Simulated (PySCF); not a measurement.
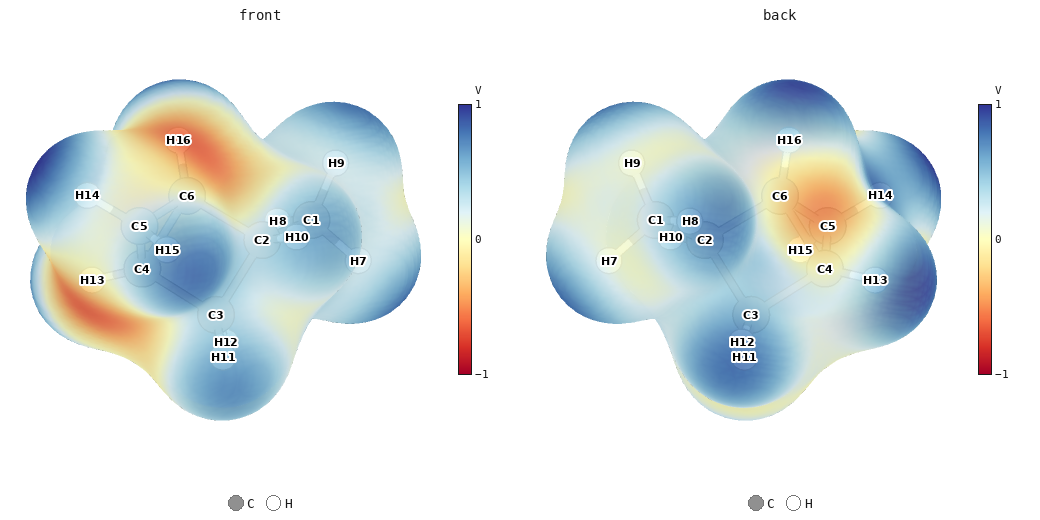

C₆H₁₀. The molecular electrostatic potential painted on the density surface at 0.004 e/bohr³, seen from the front and from behind; the colour scale runs from red (negative) to blue (positive).

Geometry: GFN2-xTB.

The calculation used PBE0/pcSseg-1, SCF density, gas phase, non-relativistic (PySCF 2.14.0).

The calculation's input:

```
{"job": {"kind": "nmr", "xc": "PBE0", "basis": "pcSseg-1"}, "charge": 0, "multiplicity": 1}
C      1.981540     0.142672    -0.214470
C      0.607833     0.218861     0.427974
C     -0.148372    -1.130812     0.465978
C     -1.205757    -0.548340    -0.462351
C     -1.812065     0.659396     0.180293
C     -0.479911     0.770983    -0.492146
H      2.663578    -0.431006     0.409910
H      1.917685    -0.335590    -1.189723
H      2.393221     1.141607    -0.347403
H      0.678644     0.729803     1.392893
H     -0.514184    -1.448350     1.442689
H      0.422571    -1.941079     0.017978
H     -1.693014    -1.091002    -1.256113
H     -2.649491     1.110607    -0.331603
H     -1.874222     0.716707     1.257701
H     -0.295655     1.444489    -1.313020
```

Launched as:

```sh
OMP_NUM_THREADS=1 python probes_run.py task.json out
```

Q: Which sites attract a positive test charge, and which a negative one?

A: A positive charge is drawn to the negative regions and a negative charge to the positive ones. The most negative region (about −0.6 V, or −14 kcal/mol for a unit charge) lies over C4, C5 and C6, the most positive (about +1.0 V, or +23 kcal/mol for a unit charge) over H13, H14 and H16.

The PBE0/pcSseg-1 NMR shielding run behind this (16 atoms in its input) took 22 s on one thread of Intel Xeon Platinum 8375C, with a peak memory of 0.72 GiB. The host was shared with other jobs.
